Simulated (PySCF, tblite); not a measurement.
# C₅H₈GeN radical: geometry, infrared bands and EPR parameters

Aim: predict the infrared bands and EPR parameters of C₅H₈GeN radical (`C#C[C@]1(C)[CH2][GeH2][N]1`).

Computed with tblite 0.8.0 and PySCF 2.14.0, with density-fitted response routines of our own, on a single molecule in the gas phase. Atoms count from 0, in the outputs and in this text.

## (1) Starting geometry

15 atoms, charge 0, multiplicity 2; geometry from: force field or distance geometry start.

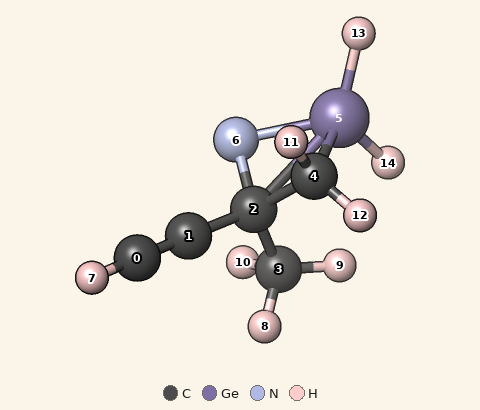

As it starts; carbon dark grey, germanium purple, nitrogen light blue, hydrogen pink, atoms numbered.

## (2) Optimising the geometry with GFN2-xTB

The job: settings as JSON, then the geometry in Å.

```
{"job": {"kind": "relax", "xc": "GFN2-xTB", "basis": "xTB"}, "charge": 0, "multiplicity": 2}
C     -2.044700     1.954700    -0.837200
C     -1.249200     1.106700    -0.573300
C     -0.250800     0.072800    -0.207500
C     -0.886000    -1.045700     0.566600
C      0.960100     0.721700     0.404500
Ge     1.864500    -0.851000    -0.271000
N      0.425200    -0.436300    -1.368700
H     -2.751500     2.720700    -1.068400
H     -1.772600    -0.664500     1.115500
H     -0.184600    -1.563200     1.254100
H     -1.280000    -1.776800    -0.181000
H      1.254600     1.682000    -0.082200
H      0.971900     0.788900     1.510400
H      3.239600    -0.640300    -0.921200
H      1.699200    -2.061700     0.637600
```

Started as:

```sh
$ OMP_NUM_THREADS=1 python probes_run.py task.json out
```

This one command runs all jobs of the session in turn.

What it wrote:

```text
step      E/eV     max force
  0    -528.58263    2.534
  1    -528.73901    3.388
  2    -528.74576    4.243
  3    -528.85600    0.549
  4    -528.88803    0.518
  5    -528.95438    0.754
  6    -528.97556    0.437
  7    -529.00555    0.364
  8    -529.02504    0.451
  9    -529.04481    0.385
 10    -529.05657    0.293
 11    -529.06720    0.269
 12    -529.07853    0.361
 13    -529.09018    0.354
 14    -529.10057    0.249
 15    -529.10915    0.241
 16    -529.11655    0.224
 17    -529.12456    0.239
 18    -529.13269    0.301
 19    -529.13996    0.254
 20    -529.14633    0.207
 21    -529.15185    0.227
 22    -529.15743    0.254
 23    -529.16337    0.221
 24    -529.16920    0.221
 25    -529.17459    0.221
 26    -529.18002    0.255
 27    -529.18569    0.236
 28    -529.19087    0.236
 29    -529.19585    0.218
 30    -529.20105    0.240
 31    -529.20643    0.224
 32    -529.21192    0.165
 33    -529.21755    0.176
 34    -529.22302    0.163
 35    -529.22780    0.186
 36    -529.23158    0.166
 37    -529.23440    0.119
 38    -529.23625    0.120
 39    -529.23764    0.115
 40    -529.23950    0.130
 41    -529.24183    0.106
 42    -529.24456    0.114
 43    -529.24611    0.089
 44    -529.24767    0.099
 45    -529.24895    0.091
 46    -529.25018    0.087
 47    -529.25124    0.100
 48    -529.25204    0.083
 49    -529.25256    0.090
 50    -529.25312    0.049
 51    -529.25355    0.050
 52    -529.25372    0.041
 53    -529.25392    0.033
 54    -529.25416    0.044
 55    -529.25456    0.057
 56    -529.25502    0.054
 57    -529.25538    0.049
 58    -529.25561    0.055
 59    -529.25581    0.050
 60    -529.25604    0.036
 61    -529.25629    0.031
 62    -529.25645    0.022
 63    -529.25650    0.021
 64    -529.25652    0.008
```

Along the way: (not every step is listed)

| step | energy from step 0 (eV) | largest force (eV/Å) |
| --- | --- | --- |
| 0 | 0.0000 | 2.5342 |
| 1 | -0.1564 | 3.3884 |
| 2 | -0.1631 | 4.2432 |
| 3 | -0.2734 | 0.5488 |
| 4 | -0.3054 | 0.5183 |
| 5 | -0.3718 | 0.7535 |
| 6 | -0.3929 | 0.4367 |
| 7 | -0.4229 | 0.3640 |
| 8 | -0.4424 | 0.4509 |
| 13 | -0.5076 | 0.3542 |
| 18 | -0.5501 | 0.3013 |
| 23 | -0.5807 | 0.2209 |
| 28 | -0.6082 | 0.2356 |
| 33 | -0.6349 | 0.1756 |
| 38 | -0.6536 | 0.1195 |
| 43 | -0.6635 | 0.0892 |
| 48 | -0.6694 | 0.0829 |
| 53 | -0.6713 | 0.0325 |
| 58 | -0.6730 | 0.0552 |
| 59 | -0.6732 | 0.0501 |
| 60 | -0.6734 | 0.0364 |
| 61 | -0.6737 | 0.0312 |
| 62 | -0.6738 | 0.0220 |
| 63 | -0.6739 | 0.0215 |
| 64 | -0.6739 | 0.0081 |

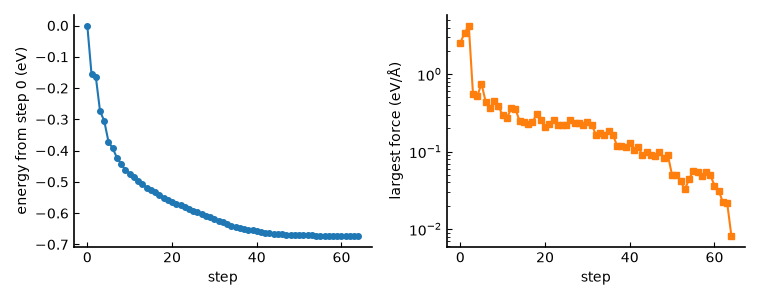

Energy and largest force along the relaxation.

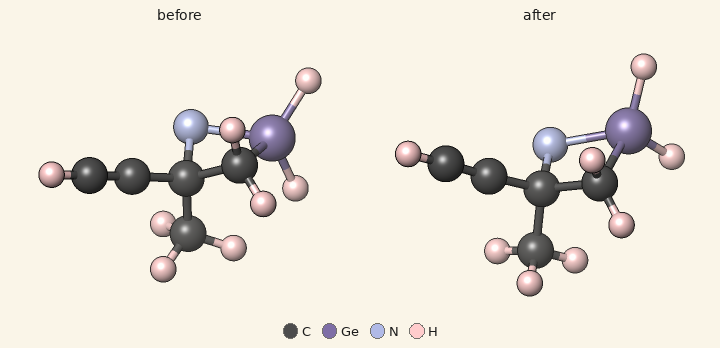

The geometry before (left) and after (right).

Close pairs (by a distance rule), those that changed most:

| bond | before (Å) | after (Å) | change (Å) |
| --- | --- | --- | --- |
| C2–Ge5 | 2.309 | 2.449 | +0.140 |
| C4–Ge5 | 1.936 | 1.995 | +0.059 |
| C2–C4 | 1.504 | 1.550 | +0.046 |
| C2–C3 | 1.501 | 1.537 | +0.036 |
| C3–H10 | 1.117 | 1.087 | -0.030 |
| C1–C2 | 1.483 | 1.453 | -0.030 |
| C4–H11 | 1.116 | 1.088 | -0.028 |
| Ge5–H13 | 1.536 | 1.509 | -0.027 |

The end geometry stands in the next job.

## (3) Infrared spectrum with GFN2-xTB

The job: settings as JSON, then the geometry in Å.

```
{"job": {"kind": "ir", "xc": "GFN2-xTB", "basis": "xTB"}, "charge": 0, "multiplicity": 2}
C     -1.815009     1.866465    -1.195928
C     -1.146284     1.009740    -0.693889
C     -0.292710    -0.020046    -0.126292
C     -1.157146    -0.949622     0.740571
C      0.916106     0.544056     0.663247
Ge     2.047500    -0.665735    -0.447889
N      0.362758    -0.766605    -1.169334
H     -2.414184     2.620548    -1.612686
H     -1.632855    -0.374275     1.532041
H     -0.524427    -1.722834     1.173324
H     -1.920195    -1.417259     0.123647
H      1.066119     1.602180     0.460541
H      0.848949     0.374575     1.735295
H      3.103553    -0.149010    -1.393187
H      2.553411    -1.944188     0.188626
```

What it wrote:

```text
mode    cm-1     km/mol
  1      45.0      2.01
  2     143.7      2.19
  3     147.2      0.36
  4     227.1      0.35
  5     295.5      9.97
  6     317.1      6.34
  7     338.5      6.31
  8     392.4      7.30
  9     447.2     21.23
 10     453.7     24.77
 11     463.4     12.83
 12     534.4     97.51
 13     582.5      5.98
 14     631.8     14.40
 15     654.0     10.51
 16     660.5     20.35
 17     717.3     56.96
 18     777.1     35.08
 19     805.2    200.10
 20     943.5      2.86
 21     950.1      8.67
 22     979.3     13.01
 23    1068.3     14.60
 24    1101.1      7.51
 25    1141.4      5.32
 26    1197.4      8.50
 27    1373.0      1.76
 28    1406.5      2.71
 29    1468.1      2.24
 30    1480.0      3.64
 31    1850.3    271.24
 32    1926.7    473.33
 33    2270.5      0.54
 34    2984.7     21.49
 35    2994.5     24.02
 36    3011.8     29.66
 37    3023.1     26.23
 38    3045.0     13.80
 39    3387.7      2.92
```

The strongest bands and the atoms that carry them (share of the mass-weighted mode):

```csv
cm⁻¹,km/mol,atoms
534,97.5,"H13 59 %, H14 32 %"
717,57.0,"H12 30 %, C4 28 %, H11 27 %"
777,35.1,"C4 29 %, N6 18 %, C3 16 %"
805,200.1,"H13 43 %, H14 43 %"
1850,271.2,"H14 83 %, H13 16 %"
1927,473.3,"H13 83 %, H14 16 %"
3012,29.7,H9 89 %
3023,26.2,H8 89 %
```

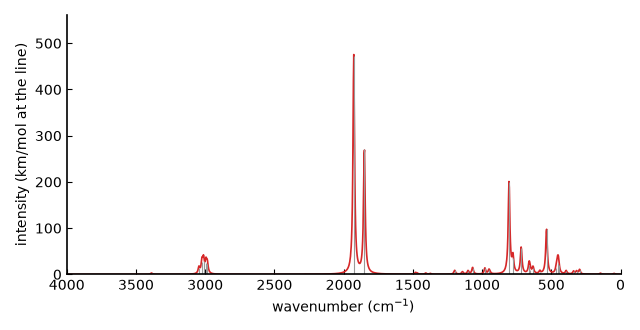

The infrared spectrum from these modes, unscaled. Lines are broadened to a width of 14 cm⁻¹ (Lorentzian).

## (4) g tensor and hyperfine couplings: B3LYP/def2-TZVP-core+pcH-1

Settings changed since step 3:

```diff
@@ -1,2 +1,2 @@
-{"job": {"kind": "ir", "xc": "GFN2-xTB", "basis": "xTB"}, "charge": 0, "multiplicity": 2}
+{"job": {"kind": "epr", "basis": "pcH-1"}, "charge": 0, "multiplicity": 2}
 C     -1.815009     1.866465    -1.195928
```

Level: UKS B3LYP, def2-TZVP-core on Ge, pcH-1 on C H N, non-relativistic, mean-field spin-orbit, GIAO.

What it wrote:

```text
UKS, coarse grid
  cycle   1  E = -2326.87626897  |g| = 1.37e+00
  cycle   2  E = -2326.77185204  |g| = 1.02e+00
  cycle   3  E = -2326.95837457  |g| = 4.27e-01
  cycle   4  E = -2327.00621355  |g| = 1.30e-01
  cycle   5  E = -2327.01353598  |g| = 4.11e-02
  cycle   6  E = -2327.01416486  |g| = 2.12e-02
  cycle   7  E = -2327.01437344  |g| = 3.45e-03
  cycle   8  E = -2327.01438228  |g| = 1.51e-03
  cycle   9  E = -2327.01438514  |g| = 7.14e-04
UKS, final grid
  cycle   1  E = -2327.01436034  |g| = 8.82e-04
  cycle   2  E = -2327.01436015  |g| = 1.39e-03
  cycle   3  E = -2327.01436110  |g| = 2.98e-04
  cycle   4  E = -2327.01436121  |g| = 1.91e-04
  cycle   5  E = -2327.01436144  |g| = 1.31e-04
  cycle   6  E = -2327.01436156  |g| = 7.49e-05
  cycle   7  E = -2327.01436158  |g| = 2.93e-05
  cycle   8  E = -2327.01436158  |g| = 1.41e-05
E = -2327.01436158 Eh   <S^2> = 0.7539 (exact 0.7500)
g shifts (ppm)      1          2          3
  rmc          -212       -212       -212
  gc             16         29         35
  oz_so        -482        667       4171
  total        -678        484       3994
hyperfine (MHz)  atom isotope    a_iso     a_fc   dipolar eigenvalues
    0   13C       4.18       4.18     -2.44      0.11      2.33
    1   13C      47.25      47.25     -3.42     -2.43      5.85
    2   13C     -26.71     -26.74     -3.63      0.32      3.30
    3   13C      61.91      61.91     -6.57     -6.42     12.99
    4   13C      14.31      14.31     -2.16     -2.09      4.26
    5  73Ge      18.83      19.17     -1.19     -0.40      1.59
    6   14N      28.37      28.35    -41.30    -39.41     80.71
    7    1H      -0.01      -0.01     -1.41     -0.78      2.19
    8    1H      21.29      21.28     -3.94     -1.73      5.68
    9    1H      -3.50      -3.50     -6.10     -2.41      8.51
   10    1H      -4.24      -4.25     -5.54     -2.57      8.11
   11    1H      -4.02      -4.02     -2.96     -2.56      5.52
   12    1H       3.47       3.47     -2.49     -1.95      4.44
   13    1H      48.97      48.98     -2.79     -2.65      5.44
   14    1H      65.66      65.67     -3.04     -2.42      5.46
```

Wall time 3.8 min (1 thread of Arm Neoverse V2, shared host); peak memory 1.3 GiB.

Principal g values 2.00164, 2.00280, 2.00631; g(iso) = 2.00359, against 2.00232 for a free electron.

Mean a(iso) over the nuclei that a row names, and the largest dipolar term of the row (other rows stand at the frozen geometry):

```csv
nuclei,isotope,a(iso) (MHz),"a(iso) (G, at g = 2.0023)",largest dipolar term (MHz)
H14,1H,65.7,23.4,5.5
C3,13C,61.9,22.1,13.0
H13,1H,49.0,17.5,5.4
C1,13C,47.2,16.9,5.9
N6,14N,28.4,10.1,80.7
C2,13C,-26.7,-9.5,-3.6
Ge5,73Ge,18.8,6.7,1.6
C4,13C,14.3,5.1,4.3
"H8, H9, H10",1H,4.5,1.6,8.5
C0,13C,4.2,1.5,-2.4
H11,1H,-4.0,-1.4,5.5
H12,1H,3.5,1.2,4.4
H7,1H,0.0,0.0,2.2
```

Mulliken spin populations:

C0 0.01; C1 0.02; C2 -0.05; C3 0.05; C4 0.01; Ge5 -0.02; N6 0.90; H7 0.00; H8 0.01; H9 0.00; H10 0.00; H11 0.00; H12 0.00; H13 0.03; H14 0.04

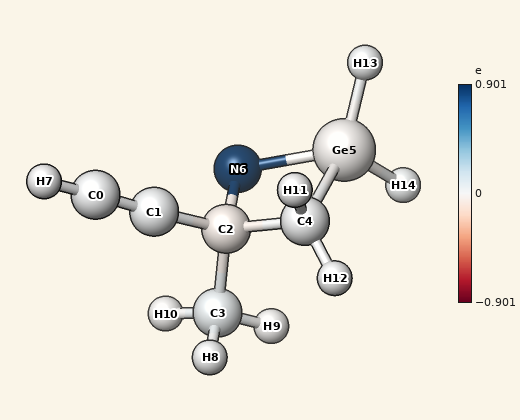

Mulliken spin populations, as colours on the atoms.

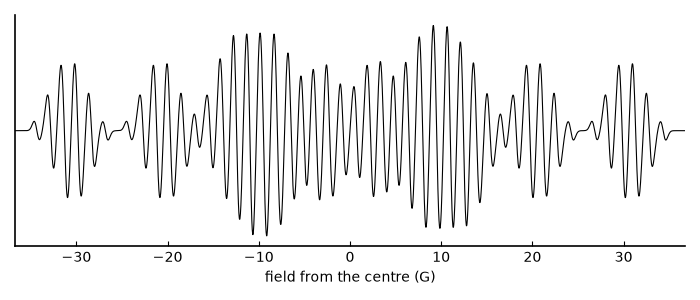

First-order isotropic spectrum (first derivative, main isotopes with spin only, couplings over 0.8 MHz, Gaussian width 0.3 G; couplings of the frozen geometry, rotation of groups not averaged beyond the rows shown).

The fields below are evaluated on a grid from the run's orbitals.

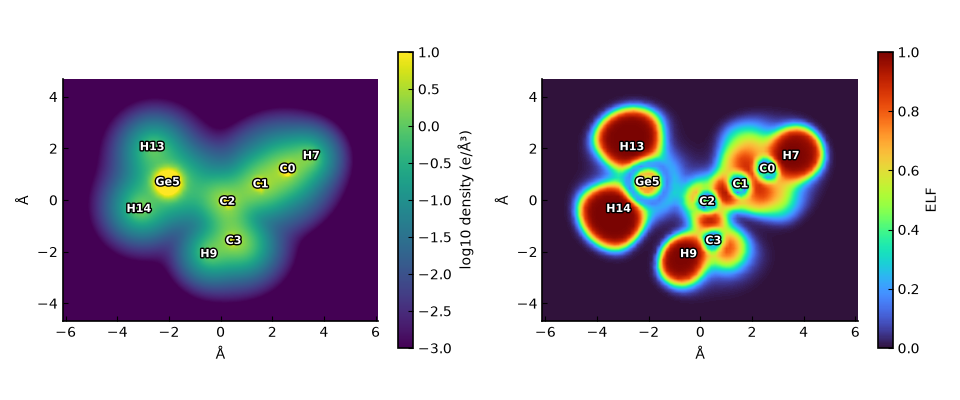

Density (left) and ELF (right) in a plane through or near 9 of the atoms.

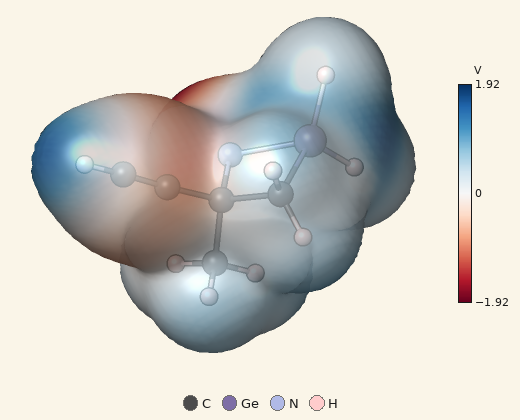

Electrostatic potential on the surface of density 0.002 e/bohr³; red is low, blue high. It runs from -1.92 V near N6 to 1.41 V near Ge5.

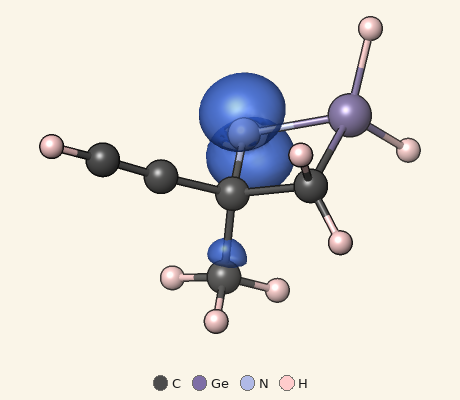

Spin density at ±0.07 e/Å³ (alpha excess blue, beta excess red).

## (5) What came out

| quantity | value |
| --- | --- |
| strongest single infrared mode (GFN2-xTB) | 1927 cm⁻¹, 473 km/mol |
| zero-point energy (GFN2-xTB) | 66.1 kcal/mol |
| g(iso) (B3LYP) | 2.00359 |
| ⟨S²⟩ | 0.754 (exact 0.75) |
| largest a(iso) (averaged by class) | 1H on H14, 65.7 MHz |
| potential on the surface of density 0.002 e/bohr³, 1st and 99th percentile | -1.92 V and 1.41 V |

In words: Relaxing lowered the energy by 0.674 eV in 64 steps; the close pair that moved most is C2–Ge5, from 2.309 to 2.449 Å. No mode is imaginary among the 39: a minimum at this level. The strongest single mode, at 1927 cm⁻¹, moves mainly H13. GFN2-xTB is a fitted tight-binding method: band positions and strengths are rough. Its intensities can rank the bands wrongly. N6 carries the largest spin population, 0.90 e. The isotropic g lies 1.3 ppt above the free-electron value. The hyperfine terms hold no scalar relativity, which the heavier nuclei need. The conformer search found further structures of the same energy, which may be mirror or relabelled copies of this one.
